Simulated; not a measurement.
**What other settings do to the phonons of (GaSb)3(InAs)1 [001] superlattice, started as zinc blende**

Wanted: the effect of changed and faulty phonon settings on (GaSb)3(InAs)1 [001] superlattice, started as zinc blende.

Calculated with an electronic-structure code; DFT PBEsol, scalar-relativistic, plane waves, PAW.

The structure was built from a prototype and need not be the compound's stable phase.

## Step 1: The starting structure

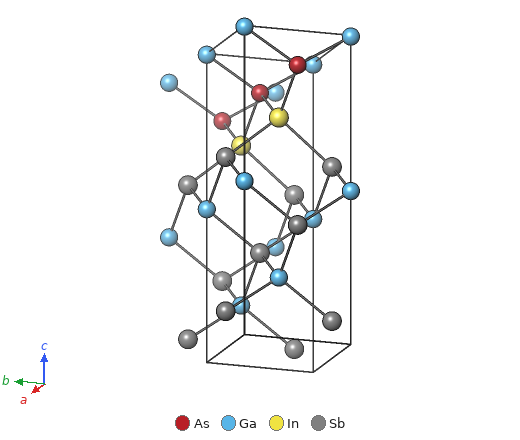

Start, viewed from a free direction; arsenic red, gallium blue, indium yellow, antimony grey. 2×1×1 cells are drawn. Some periodic images of atoms are drawn too.

## Step 2: Modes at Γ

The cell comes from relaxations at this level that are not shown. The zone centre is the only wavevector solved here; it holds the modes that light can see, as far as symmetry allows. No field response is asked, and the gap on the mesh is small against the smearing.

input.yaml

```yaml
crystal:
  lattice:
    - [3.056224337, 3.056224337, 0.0]
    - [-3.0451021873, 3.0451021873, 0.0]
    - [0.0, 0.0, 12.226669018]
  atoms:
    - { symbol: As, position: [1.0, 0.5, 0.8882046645] }
    - { symbol: Ga, position: [0.0, 0.0, -0.0039204369] }
    - { symbol: Ga, position: [0.5, 0.5, 0.2456987403] }
    - { symbol: Ga, position: [0.0, 0.0, 0.4960409673] }
    - { symbol: In, position: [0.5, 0.5, 0.7633649783] }
    - { symbol: Sb, position: [0.5, 1.0, 0.1205632464] }
    - { symbol: Sb, position: [1.0, 0.5, 0.3704171627] }
    - { symbol: Sb, position: [0.5, 1.0, 0.6196306777] }
kpoints:
  mp_grid: { grid: [8, 8, 4] }
hamiltonian:
  xc: pbesol
scf:
  occupations: { method: methfessel_paxton, width: 0.2 }
output:
  eigenvalues: true
phonons:
  method: dfpt
```

Started as:

```
$ dft run input.yaml --threads 4 --pin off --max-ram 14336MiB --backend cpu --events-out ev --progress --plain --runs-dir out
```

Numbers of over 12 decimals in the logs are rounded to 6 here.

The log of the run:

```text
zone centre: on kpoints.mp_grid the ground state, and the responses unless they are solved on pairs of k-points, stand on 102 of the mesh's 256 k-points, reduced under 2 symmetry operations, with k and −k counted as one. Each operation leaves every solved displacement unchanged or reverses it
Engine: dft, aarch64-unknown-linux-gnu
Pseudopotentials: kind: paw
Pseudopotential: As, paw, valence charge 15, recommended cutoff 420 eV (normal), As.paw
Pseudopotential: Ga, paw, valence charge 13, recommended cutoff 420 eV (normal), Ga.paw
Pseudopotential: In, paw, valence charge 13, recommended cutoff 420 eV (normal), In.paw
Pseudopotential: Sb, paw, valence charge 15, recommended cutoff 420 eV (normal), Sb.paw
Functional definition: PBEsol
  exchange = pbesol_x
  correlation = pbesol_c
Crystal: 8 atoms, lattice volume = 227.575 Å³
Basis set: ecut = 420 eV, 4421 PW (Γ), exchange–correlation on 60×60×180 points (8 copies of the dense FFT grid, shifted against one another)
Bands: 68, of which v1, the nominal top of the filled ones, is band 56 counted from 1 (55 counted from 0)
Symmetry: 4 space group operations
k-points: 102 of 256 (irreducible under 2 space group operations, time reversal used)
Non-local potential: As, projectors of the file, l = 0: 2, l = 1: 2, l = 2: 3, l = 3: 1
Non-local potential: Ga, projectors of the file, l = 0: 2, l = 1: 2, l = 2: 3, l = 3: 1
Non-local potential: In, projectors of the file, l = 0: 2, l = 1: 2, l = 2: 2, l = 3: 2
Non-local potential: Sb, projectors of the file, l = 0: 2, l = 1: 2, l = 2: 2, l = 3: 2
PAW form: soft (Blöchl's): semilocal exchange-correlation on the pseudo side does not see the compensation charge
PAW frozen core: As, regenerated for the run's functional, and the local potential with it (the file was generated under x = pbe(κ = 0.804, μ = 0.219515), c = pbe(β = 0.066725))
PAW frozen core: Ga, regenerated for the run's functional, and the local potential with it (the file was generated under x = pbe(κ = 0.804, μ = 0.219515), c = pbe(β = 0.066725))
PAW frozen core: In, regenerated for the run's functional, and the local potential with it (the file was generated under x = pbe(κ = 0.804, μ = 0.219515), c = pbe(β = 0.066725))
PAW frozen core: Sb, regenerated for the run's functional, and the local potential with it (the file was generated under x = pbe(κ = 0.804, μ = 0.219515), c = pbe(β = 0.066725))
PAW one-centre angular grid: As, 590 points (default); XC on 64 Gauss nodes
PAW one-centre angular grid: Ga, 590 points (default); XC on 64 Gauss nodes
PAW one-centre angular grid: In, 590 points (default); XC on 64 Gauss nodes
PAW one-centre angular grid: Sb, 590 points (default); XC on 64 Gauss nodes
Initial density: superposition of atomic densities (neutral atoms: chi_scale 0, normalization atom), corrected by the library's trained network
Initial wavefunctions: pseudopotential atomic-orbital guess
Functional: x = pbesol(κ = 0.804, μ = 0.123457), c = pbesol(β = 0.046)
SCF iter   1: F=—  HF=-40793.343358 eV  |F-HF|=—  |Δ(HF+E_count)|=         —  Δρ=3.05e-3  dr2=3.56e-2  ethr=1.77e-3  ⟨swp⟩=6.3  Hψ=25992  notcnv=0
preconditioner: auto → Kerker (q_TF=auto, 2.424 Å⁻¹)  [metal: Δε(μ)=0.023 eV  Ē_g=13.776 eV  σ=0.200 eV  W_gap=0.10  n_scr=56 (ndim 8)  ℏωp=20.9 eV  f_vac=0.092  D(μ)=0.20/eV (n_scr^D=0)]
SCF iter   2: F=—  HF=-40793.329040 eV  |F-HF|=—  |Δ(HF+E_count)|=   1.43e-2  S|Δr|=    0.00e0  Δρ=2.05e-3  dr2=1.74e-2  ethr=3.18e-5  ⟨swp⟩=2.5  Hψ=12764  notcnv=0
SCF iter   3: F=—  HF=-40793.326067 eV  |F-HF|=—  |Δ(HF+E_count)|=   2.97e-3  S|Δr|=    0.00e0  Δρ=8.29e-4  dr2=2.62e-3  ethr=1.56e-5  ⟨swp⟩=2.0  Hψ=11277  notcnv=0
SCF iter   4: F=—  HF=-40793.325703 eV  |F-HF|=—  |Δ(HF+E_count)|=   3.63e-4  S|Δr|=    0.00e0  Δρ=4.16e-4  dr2=1.18e-3  ethr=2.34e-6  ⟨swp⟩=2.0  Hψ=11853  notcnv=0
SCF iter   5: F=—  HF=-40793.325938 eV  |F-HF|=—  |Δ(HF+E_count)|=   2.35e-4  S|Δr|=    0.00e0  Δρ=2.16e-4  dr2=3.29e-4  ethr=1.05e-6  ⟨swp⟩=2.0  Hψ=12099  notcnv=0
SCF iter   6: F=—  HF=-40793.325916 eV  |F-HF|=—  |Δ(HF+E_count)|=   2.20e-5  S|Δr|=    0.00e0  Δρ=1.11e-4  dr2=1.11e-4  ethr=2.94e-7  ⟨swp⟩=2.0  Hψ=12116  notcnv=0
SCF iter   7: F=—  HF=-40793.325930 eV  |F-HF|=—  |Δ(HF+E_count)|=   1.38e-5  S|Δr|=    0.00e0  Δρ=7.49e-5  dr2=4.04e-5  ethr=9.95e-8  ⟨swp⟩=2.0  Hψ=10071  notcnv=0
SCF iter   8: F=—  HF=-40793.325921 eV  |F-HF|=—  |Δ(HF+E_count)|=   9.33e-6  S|Δr|=    0.00e0  Δρ=3.65e-5  dr2=1.80e-5  ethr=3.60e-8  ⟨swp⟩=2.0  Hψ=12069  notcnv=0
SCF iter   9: F=—  HF=-40793.325921 eV  |F-HF|=—  |Δ(HF+E_count)|=   1.14e-7  S|Δr|=    0.00e0  Δρ=1.65e-5  dr2=3.77e-6  ethr=1.60e-8  ⟨swp⟩=2.1  Hψ=7440  notcnv=0
SCF iter  10: F=—  HF=-40793.325948 eV  |F-HF|=—  |Δ(HF+E_count)|=   2.70e-5  S|Δr|=    0.00e0  Δρ=8.78e-6  dr2=3.10e-7  ethr=3.37e-9  ⟨swp⟩=2.0  Hψ=10066  notcnv=0
SCF iter  11: F=—  HF=-40793.325948 eV  |F-HF|=—  |Δ(HF+E_count)|=   1.29e-8  S|Δr|=    0.00e0  Δρ=5.44e-6  dr2=1.18e-7  ethr=2.77e-10  ⟨swp⟩=2.0  Hψ=10067  notcnv=0
SCF iter  12: F=—  HF=-40793.325948 eV  |F-HF|=—  |Δ(HF+E_count)|=   9.55e-9  S|Δr|=    0.00e0  Δρ=1.88e-6  dr2=2.67e-8  ethr=1.06e-10  ⟨swp⟩=2.0  Hψ=10043  notcnv=0
SCF iter  13: F=—  HF=-40793.325948 eV  |F-HF|=—  |Δ(HF+E_count)|=   1.39e-8  S|Δr|=    0.00e0  Δρ=7.88e-7  dr2=4.97e-9  ethr=2.39e-11  ⟨swp⟩=2.0  Hψ=7894  notcnv=0
SCF iter  14: F=—  HF=-40793.325948 eV  |F-HF|=—  |Δ(HF+E_count)|=  9.75e-10  S|Δr|=    0.00e0  Δρ=3.34e-7  dr2=7.93e-10  ethr=4.44e-12  ⟨swp⟩=2.0  Hψ=10029  notcnv=0
SCF iter  15: F=—  HF=-40793.325948 eV  |F-HF|=—  |Δ(HF+E_count)|=  1.89e-10  S|Δr|=    0.00e0  Δρ=1.11e-7  dr2=9.29e-11  ethr=1.00e-12  ⟨swp⟩=2.0  Hψ=7640  notcnv=0
SCF iter  16: F=—  HF=-40793.325948 eV  |F-HF|=—  |Δ(HF+E_count)|=  2.18e-11  S|Δr|=    0.00e0  Δρ=1.13e-7  dr2=3.93e-11  ethr=1.00e-12  ⟨swp⟩=2.0  Hψ=7318  notcnv=0
SCF iter  17: F=—  HF=-40793.325948 eV  |F-HF|=—  |Δ(HF+E_count)|=    0.00e0  S|Δr|=    0.00e0  Δρ=4.06e-8  dr2=1.55e-11  ethr=1.00e-12  ⟨swp⟩=2.0  Hψ=7134  notcnv=0
SCF iter  18: F=-40793.325948 eV  HF=-40793.325948 eV  |F-HF|=1.46e-11  |Δ(HF+E_count)|=    0.00e0  S|Δr|=    0.00e0  Δρ=1.86e-8  dr2=5.51e-12  ethr=1.00e-12  ⟨swp⟩=10.5  Hψ=36192  notcnv=0
SCF 1 converged in 18 iterations: F = -40793.325948 eV  dr2 = 5.51e-12
  greatest PAW one-centre occupation: 0.999 electrons in one spin orbital (limit 2), on the As atom at site 0 (counted from 0), in its partial waves of l = 2
DFPT response loops at Γ: preconditioner auto → Kerker (q_TF=auto, 2.424 Å⁻¹) (partly filled bands, converged f_vac=0.078); β = 1.00, the filter's whole step (`scf.mixing.beta` (0.50) is not read by the response loops under this deck's `scf.mixing.preconditioner`; to damp them name `kerker` or `kerker_dos`, under which they read `scf.mixing.beta`, and type it under 1.00, their step now; both keys bind the ground state too); Broyden in place of MSR1
SCF converged after 18 iterations
Stability not checked: this state was not tested for a lower state beside it, because cold or Methfessel-Paxton smearing, or corrected tetrahedra, fill the levels in a way that the test cannot read (fill_not_monotonic; see scf.lower_state_search)
Free energy (F): -40793.325948 eV
Harris-Foulkes:  -40793.325948 eV  (|F-HF|=1.46e-11)
Internal energy: -40793.328259 eV  (E = F + TS)
E sigma→0 (E₀):  -40793.326526 eV
Entropy (-TS):   0.002311 eV (0.289 meV/atom)
Fermi energy:    7.665963 eV
Step filling:    the computed levels leave a gap of 0.0137 eV = 0.1 smearing widths at the electron count; against every level under it full and every level over it empty, smearing changes F+E_penalty+E_count by +0.370 meV and its σ→0 estimate by -0.208 meV
--- Per-component energies (eV) ---
  E_band       = -1113.555063
  E_kinetic    = 1317.425881
  E_local      = -15099.738084  (includes V_loc(G=0)·N_el)
  E_nonlocal   = 2071.050091
  E_hartree    = 7016.127141
  E_xc         = -909.260087
  E_vxc        = -642.229368  (∫ρ·V_xc dr)
  E_paw        = -25226.806217  (= ΣΔE_a)
  E_vpaw       = -2792.317572  (= ΣTr[D̂ρ^β])
  E_aug_tail   = -0.000294  (compensation charges beyond the density's cutoff)
  E_ewald      = -9966.913526
  E_core_change = 4.786836  (= ΣΔE_core)
  E_smearing   = 0.002311  (= −TS)
  E_closure    = 0.000000  (closes the sum)
  Σ components = -40793.325948   (vs F -40793.325948, Δ=0.00e0)
--- Band table (eV; the first three rows and the last of 102) ---
  k-point 0: bands = [... 52 lower, 6.2812, 7.3094, 7.5408, 7.5752, 7.7088, 8.5836, 8.7401, 9.0018, ... 8 higher]
  k-point 1: bands = [... 52 lower, 6.4553, 6.5063, 7.3886, 7.5396, 8.2516, 8.5565, 8.7251, 9.1164, ... 8 higher]
  k-point 2: bands = [... 52 lower, 6.7621, 6.7890, 7.0711, 7.3074, 8.4689, 8.5272, 8.9282, 9.3865, ... 8 higher]
  k-point 101: bands = [... 52 lower, 4.7167, 4.7201, 4.7667, 4.8507, 9.4940, 9.5547, 9.6709, 9.6985, ... 8 higher]
--- Phonons (Γ-DFPT): 16 representative perturbations + reference, on 102 of 256 k-points (Σ response iterations 54) ---
  k mesh reduced under 2 symmetry operations, with k and −k counted as one. Each operation leaves every solved displacement unchanged or reverses it
  ASR residual: 9.416e-5 → 0.000e0 eV/Å²; symmetrization residual: 7.086e-5 eV/Å²
  ASR residual per site (eV/Å²): 2.74e-5 5.50e-5 3.51e-5 7.59e-5 9.42e-5 1.20e-5 8.43e-5 7.70e-5
  Γ frequencies (cm⁻¹): 0.00 0.00 0.00 40.29 43.45 48.57 49.62 52.45 56.56 95.20 103.50 162.04 177.00 187.25 203.83 205.04 206.33 210.55 211.86 214.88 215.10 219.54 220.14 228.16
  non-analytic LO–TO correction: not included (Born effective charges unavailable; polar crystals: no LO–TO splitting at Γ)
```

Elapsed: 12 min, on 4 threads of Arm Neoverse V2, shared host; peak memory 5.1 GiB; 48 min of CPU time.

Numbers from this step:

```yaml
volume_per_atom: 28.45 Å³
gap_on_the_k_mesh: 0.01369 eV
sum_rule_residual_before_enforcement: 9.42e-5 eV/Å²
point_group: mm2
highest_optical_mode_at_the_zone_centre_no_lo_to_term: 228.2 cm⁻¹
lowest_optical_zone_centre_mode: 40.29 cm⁻¹
```

Patterns of degenerate modes are one choice out of their space. The modes at Γ (shares of kinetic energy by element, %):

```
mode  frequency (cm⁻¹)  symmetry  As %  Ga %  In %  Sb %
   1               0.0  acoustic    10    27    15    48
   2               0.0  acoustic    10    27    15    48
   3               0.0  acoustic    10    27    15    48
   4              40.3        B1     1    14    36    50
   5              43.5        B2    13    26    24    37
   6              48.6        B1     4    40     1    55
   7              49.6        B2     1    40     1    58
   8              52.5        B2    10    23    27    40
   9              56.6        B1    32    52     0    16
  10              95.2        A1     2    16    23    58
  11             103.5        A1    18    31     6    45
  12             162.0        A1    17     1     5    77
  13             177.0        B1     0     1    47    52
  14             187.2        A1    13    38    42     7
  15             203.8        B2    42    20    22    17
  16             205.0        B1     2    59     0    39
  17             206.3        B2     1    59     0    40
  18             210.6        B2    13    51     5    31
  19             211.9        B1    33    50     0    17
  20             214.9        B1    19    57     1    23
  21             215.1        A1     8    64     6    22
  22             219.5        A1     0    66     0    33
  23             220.1        B2    12    54     5    29
  24             228.2        A1    32    56     3     9
```

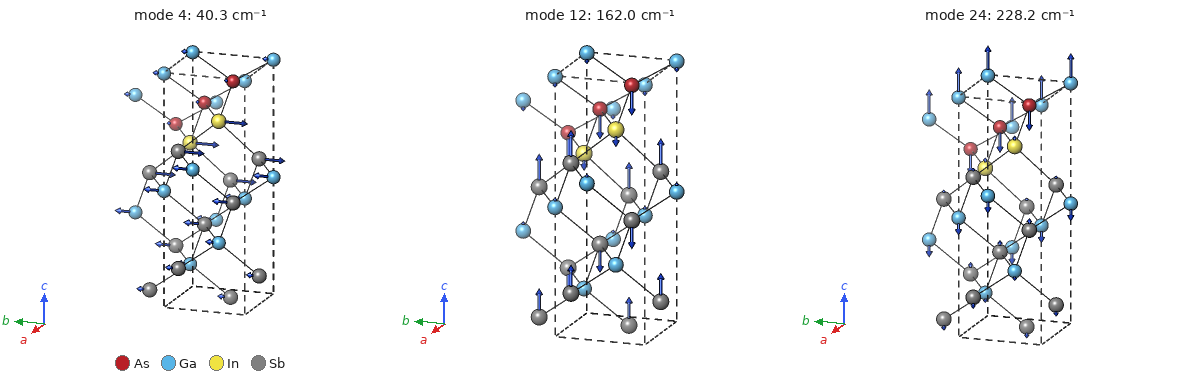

Displacement patterns of modes 4, 12 and 24 at Γ; arrows are exaggerated. 2×1×1 cells are drawn. Some periodic images of atoms are drawn too.

Before it was imposed, the acoustic sum rule was missed by 9.4e-5 eV/Å². Small misses are needed for a sound result but don't prove that mesh and cutoff are converged. The lowest optical mode is real, 40.3 cm⁻¹.

## Step 3: Test: Raman by displacements

The change under test: Raman by displacements. Against the base run the input also has a cap on SCF iterations.

Changes to input.yaml since step 2:

```diff
@@ -20,2 +20,3 @@
   occupations: { method: methfessel_paxton, width: 0.2 }
+  max_iter: 90
 output:
@@ -23,2 +24,4 @@
 phonons:
-  method: dfpt
+  method: fd
+  supercell: [1, 1, 1]
+  raman: true
```

The log of the run:

```text
Error: invalid value for `phonons.raman`: set with method: fd — Raman tensors are formed of the response to a field inside a basis, which finite displacements do not solve; remove raman or use method: dfpt
```

The job ended after 0.02 s (4 threads; peak memory 0.031 GiB).

The program refused the input before any cycle.

The program's message: “Error: invalid value for `phonons.raman`: set with method: fd — Raman tensors are formed of the response to a field inside a basis, which finite displacements do not solve; remove raman or use method: …”

The fault put into the input: Raman tensors asked of finite displacements.

## Step 4: Test: a typed displacement of 0.0005 Å

The change under test: a typed displacement of 0.0005 Å. A short step drowns in force noise and a long one picks up anharmonic terms. Against the base run the input also has finite displacements, to which this key belongs, in place of linear response, in the unit cell.

Changes to input.yaml since step 3:

```diff
@@ -20,3 +20,2 @@
   occupations: { method: methfessel_paxton, width: 0.2 }
-  max_iter: 90
 output:
@@ -26,2 +25,2 @@
   supercell: [1, 1, 1]
-  raman: true
+  amplitude: 0.0005
```

The log of the run:

```text
[... 9 set-up lines as in the run before ...]
Crystal: 8 atoms, lattice volume = 227.575 Å³
Basis set: ecut = 420 eV, 4421 PW (Γ), exchange–correlation on 60×60×180 points (8 copies of the dense FFT grid, shifted against one another)
Bands: 68, of which v1, the nominal top of the filled ones, is band 56 counted from 1 (55 counted from 0)
[... 1 set-up line as in the run before ...]
k-points: 75 of 256 (time reversal used)
[... 16 set-up lines as in the run before ...]
SCF iter   1: F=—  HF=-40793.343251 eV  |F-HF|=—  |Δ(HF+E_count)|=         —  Δρ=3.06e-3  dr2=3.56e-2  ethr=1.77e-3  ⟨swp⟩=6.3  Hψ=19137  notcnv=0
preconditioner: auto → Kerker (q_TF=auto, 2.424 Å⁻¹)  [metal: Δε(μ)=0.023 eV  Ē_g=13.776 eV  σ=0.200 eV  W_gap=0.10  n_scr=56 (ndim 8)  ℏωp=20.9 eV  f_vac=0.092  D(μ)=0.20/eV (n_scr^D=0)]
SCF iter   2: F=—  HF=-40793.329044 eV  |F-HF|=—  |Δ(HF+E_count)|=   1.42e-2  S|Δr|=    0.00e0  Δρ=2.04e-3  dr2=1.74e-2  ethr=3.18e-5  ⟨swp⟩=2.5  Hψ=9338  notcnv=0
SCF iter   3: F=—  HF=-40793.326066 eV  |F-HF|=—  |Δ(HF+E_count)|=   2.98e-3  S|Δr|=    0.00e0  Δρ=8.17e-4  dr2=2.61e-3  ethr=1.55e-5  ⟨swp⟩=2.0  Hψ=8310  notcnv=0
SCF iter   4: F=—  HF=-40793.325719 eV  |F-HF|=—  |Δ(HF+E_count)|=   3.48e-4  S|Δr|=    0.00e0  Δρ=4.11e-4  dr2=1.17e-3  ethr=2.33e-6  ⟨swp⟩=2.0  Hψ=8751  notcnv=0
SCF iter   5: F=—  HF=-40793.325954 eV  |F-HF|=—  |Δ(HF+E_count)|=   2.35e-4  S|Δr|=    0.00e0  Δρ=2.14e-4  dr2=3.27e-4  ethr=1.04e-6  ⟨swp⟩=2.0  Hψ=8907  notcnv=0
SCF iter   6: F=—  HF=-40793.325932 eV  |F-HF|=—  |Δ(HF+E_count)|=   2.19e-5  S|Δr|=    0.00e0  Δρ=1.10e-4  dr2=1.11e-4  ethr=2.92e-7  ⟨swp⟩=2.0  Hψ=8927  notcnv=0
SCF iter   7: F=—  HF=-40793.325945 eV  |F-HF|=—  |Δ(HF+E_count)|=   1.33e-5  S|Δr|=    0.00e0  Δρ=7.32e-5  dr2=4.01e-5  ethr=9.87e-8  ⟨swp⟩=2.0  Hψ=7421  notcnv=0
SCF iter   8: F=—  HF=-40793.325925 eV  |F-HF|=—  |Δ(HF+E_count)|=   2.08e-5  S|Δr|=    0.00e0  Δρ=3.59e-5  dr2=1.79e-5  ethr=3.58e-8  ⟨swp⟩=2.0  Hψ=8888  notcnv=0
SCF iter   9: F=—  HF=-40793.325921 eV  |F-HF|=—  |Δ(HF+E_count)|=   3.66e-6  S|Δr|=    0.00e0  Δρ=1.62e-5  dr2=3.77e-6  ethr=1.60e-8  ⟨swp⟩=2.0  Hψ=5271  notcnv=0
SCF iter  10: F=—  HF=-40793.325948 eV  |F-HF|=—  |Δ(HF+E_count)|=   2.70e-5  S|Δr|=    0.00e0  Δρ=8.77e-6  dr2=3.09e-7  ethr=3.37e-9  ⟨swp⟩=2.0  Hψ=7417  notcnv=0
[...]
SCF 1 converged in 19 iterations: F = -40793.325948 eV  dr2 = 2.10e-12
[...]
Symmetry: 1 space group operations
k-points: 132 of 256 (time reversal used)
[...]
SCF 2 converged in 11 iterations: F = -40793.325947 eV  dr2 = 8.57e-14
[...]
SCF 3 converged in 8 iterations: F = -40793.325947 eV  dr2 = 4.78e-14
[...]
SCF 4 converged in 11 iterations: F = -40793.325947 eV  dr2 = 1.05e-13
[...]
SCF 5 converged in 7 iterations: F = -40793.325947 eV  dr2 = 2.31e-13
[...]
SCF 6 converged in 10 iterations: F = -40793.325947 eV  dr2 = 2.12e-13
[...]
SCF 7 converged in 7 iterations: F = -40793.325947 eV  dr2 = 2.07e-13
[...]
SCF 8 converged in 11 iterations: F = -40793.325947 eV  dr2 = 6.79e-14
[...]
SCF 9 converged in 7 iterations: F = -40793.325947 eV  dr2 = 2.35e-13
[...]
SCF 10 converged in 11 iterations: F = -40793.325947 eV  dr2 = 1.03e-13
[...]
SCF 11 converged in 8 iterations: F = -40793.325947 eV  dr2 = 5.81e-14
[...]
```

Wall time 8.5 min (4 threads); peak memory 2 GiB.

The run was cut off at the time limit after its SCF cycle had converged; no result of it is taken.

The program's message: “Warning: RAYON”

## Step 5: Outcome

| Item | Value |
| --- | --- |
| highest optical mode at the zone centre (no LO-TO term), base | 228 cm⁻¹ |
| lowest optical zone-centre mode, base | 40.3 cm⁻¹ |

With Raman by displacements the run was refused at the start: Raman tensors asked of finite displacements. With a typed displacement of 0.0005 Å the run was stopped at its time limit after 510 s, which says nothing on the setting. With no gap, or one that is small against the smearing, the frequencies hang on the k mesh and the smearing, most of all near Kohn anomalies. A semilocal functional can close a gap that the real compound would have, so the metallic treatment may be an artefact of the level. Spin-orbit coupling is left out, which can matter for the heavy elements here. The starting cell was built on a prototype and not taken from a measurement, so the phase need not exist. These are harmonic frequencies at zero temperature: anharmonic shifts, linewidths and thermal expansion are left out.

[Logs are printed without paths, hosts, clocks, repeated set-up lines and the standing remarks that a program may print on its own settings, such as how far it seeks lower states.]

[Hosts, paths, dates, database ids (printed as entryN), source tags and the programs' standing remarks are cut or masked in the printed files.]
